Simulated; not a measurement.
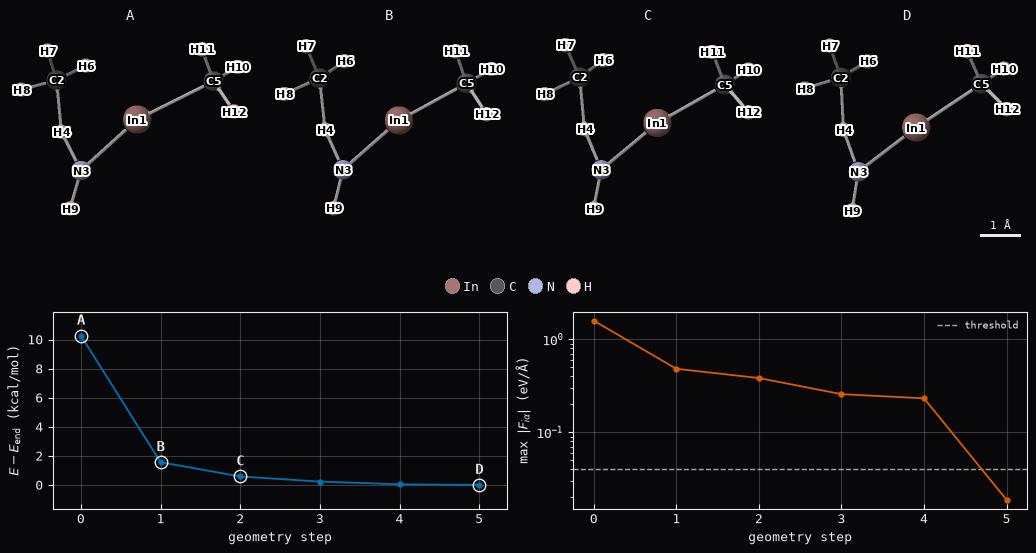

Frames of a constrained relaxation of C$_{2}$H$_{8}$InN, marked on the history of the run. A ball-and-stick model, seen at a tilt.

The reaction that was planned forms C2–H4 and breaks In1–C2, N3–H4 (atoms numbered from 1 in input order).

These are results of an electronic-structure code, RKS PBE0-D4/def2-SVP, not measurements. Set-up: held fixed: the distance between atoms 2 (C) and 4 (H), the distance between atoms 1 (In) and 2 (C), the distance between atoms 3 (N) and 4 (H), counting from 1; force threshold 0.04 eV/Å; at most 150 steps.

What happens along the run?

H11 moves most after the best rigid fit: 0.35 Å. Largest moves by element: H 0.35 Å, C 0.28 Å, In 0.22 Å, N 0.03 Å. Among the contacts that change: In1–C5 2.374 → 2.135 Å, In1–N3 2.013 → 1.957 Å, C2–H8 1.085 → 1.106 Å, C2–H6 1.088 → 1.104 Å. Among the angles between lasting bonds that change: H4–N3–H9 133.2° → 148.7°, In1–N3–H9 142.1° → 128.7°, N3–In1–C5 163.4° → 176.0°. After 5 geometry steps the energy has fallen by 10.3 kcal/mol. Largest force component left free by the constraints: 1.6 eV/Å at the start, 0.019 eV/Å at the end. Cost: 6.5 s on 8 threads of Arm Neoverse V2 (shared host). From step 0 to 1: H12 moves most (0.19 Å), energy −8.70 kcal/mol. From step 1 to 2: H12 moves most (0.09 Å), energy −0.98 kcal/mol. From step 2 to 5: H7 moves most (0.17 Å), energy −0.58 kcal/mol.
